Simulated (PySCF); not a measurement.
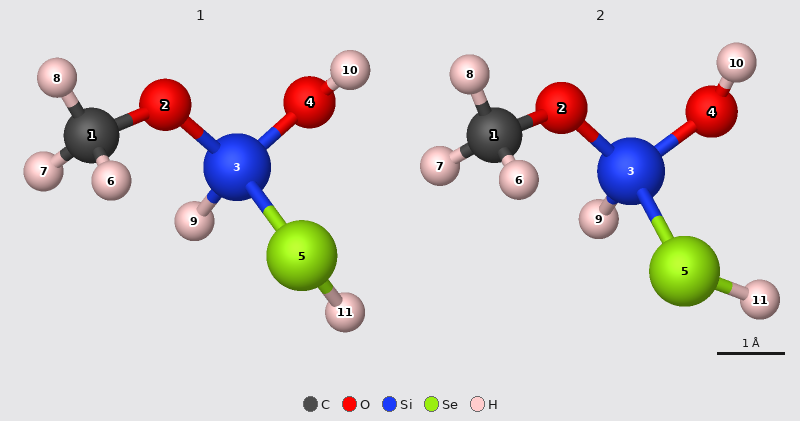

Two geometries of CH₆O₂SeSi, drawn at one scale. One is the start of a relaxation, the other its converged end. A ball-and-stick model, seen at a tilt.

All numbers below come from PySCF, PBE0-D3(BJ)/def2-SVP geometry optimisation, gas phase. 

**Which one is relaxed?**

Structure 1 is the relaxed one. The start comes from GFN2-xTB. Its atoms were then displaced at random by about 0.01 Å. After 19 geometry steps the energy has fallen by 23.6 kJ/mol. Se5 moves most after the best rigid fit: 0.36 Å. Largest moves by element: Se 0.36 Å, H 0.34 Å, O 0.17 Å, Si 0.13 Å, C 0.05 Å. Near-neighbour distances that change, for instance: Si3–H9 1.430 → 1.484 Å, O2–Si3 1.601 → 1.652 Å, C1–H6 1.056 → 1.105 Å, Se5–H11 1.425 → 1.471 Å. Bond angles that change, for instance: O2–Si3–H9 116.9° → 112.9°, Si3–Se5–H11 96.2° → 92.6°, Si3–O4–H10 119.6° → 116.2°. Among other motions, groups turn about Si3–O4 by about 25°, Si3–Se5 by about 25°. Cost: 3.6 min on 1 thread of Arm Neoverse N1, with other jobs on the host.
